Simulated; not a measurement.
The calculation's input:

```
crystal:
  periodic: [false, false, false]
  atoms:
    - {symbol: B, position_ang: [-0.299942, 0.095947, -0.300922]}
    - {symbol: O, position_ang: [0.949757, -0.458506, 0.948218]}
    - {symbol: C, position_ang: [0.117148, -0.612682, -1.635887]}
    - {symbol: C, position_ang: [-1.681819, -0.148136, 0.414174]}
    - {symbol: B, position_ang: [1.631184, 0.782046, 0.986185]}
    - {symbol: F, position_ang: [0.191562, 1.436995, -0.171283]}
    - {symbol: F, position_ang: [1.510299, 1.537864, 2.063064]}
    - {symbol: F, position_ang: [2.652847, 0.937681, 0.175381]}
    - {symbol: H, position_ang: [0.460934, -0.623679, 1.761825]}
    - {symbol: H, position_ang: [-0.066994, -1.688782, -1.605665]}
    - {symbol: H, position_ang: [-0.482844, -0.207458, -2.457978]}
    - {symbol: H, position_ang: [1.166609, -0.448327, -1.890399]}
    - {symbol: H, position_ang: [-2.483223, 0.240788, -0.223391]}
    - {symbol: H, position_ang: [-1.892997, -1.211275, 0.560799]}
    - {symbol: H, position_ang: [-1.772422, 0.367423, 1.375879]}
basis:
  gaussian: {orbitals: def2-TZVPP}
hamiltonian: {xc: pbe0, dispersion: d4}
output: {orbitals: {seedname: orbitals}}
```

Command:

```sh
dft run in.yaml --threads 4 --pin off --events-out ev --progress --plain --max-ram 41984MiB --backend cuda --devices 0, --max-vram 37GiB
```

A transition-state structure; geometry: PBE0-D4/def2-TZVP.

Theory: RKS PBE0-D4/def2-TZVPP.

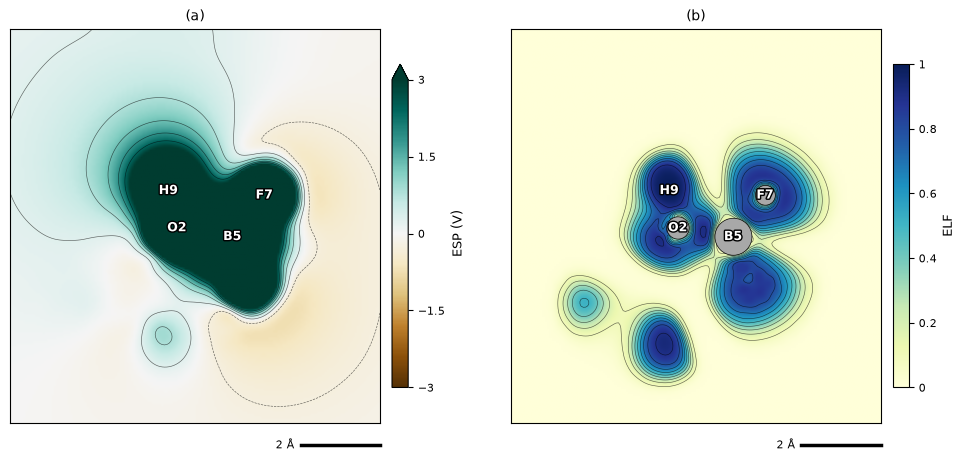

C$_{2}$H$_{6}$BF···BF$_{2}$HO. (a) molecular electrostatic potential; (b) ELF on the plane of atoms B5, O2 and H9. Grey discs cover the atomic cores in the ELF map.

> Interpret the plot.

The plane passes through O, B, F and H nuclei.
B–F (1.32 Å): the ELF peaks at about 0.85 between the atoms (a polar covalent bond).
B–O (1.42 Å): the ELF peaks at about 0.90 between the atoms (a polar covalent bond).
O–H (0.96 Å): the ELF climbs to about 1 towards the hydrogen, as it does in any bond to H (a covalent bond by its length).
The ELF also peaks beside F8, O2 and F7, away from the bonds: lone-pair regions.
Outside the dense part of the complex the potential is most negative (−0.7 V) near F8, which lies off the plane.

Cost: the PBE0-D4/def2-TZVPP run behind this (15 atoms in its input) took 2.2 s of wall time on one NVIDIA H100 GPU, with 4 threads of AMD EPYC 7R13. The host and GPU were shared, and the program was a development build.
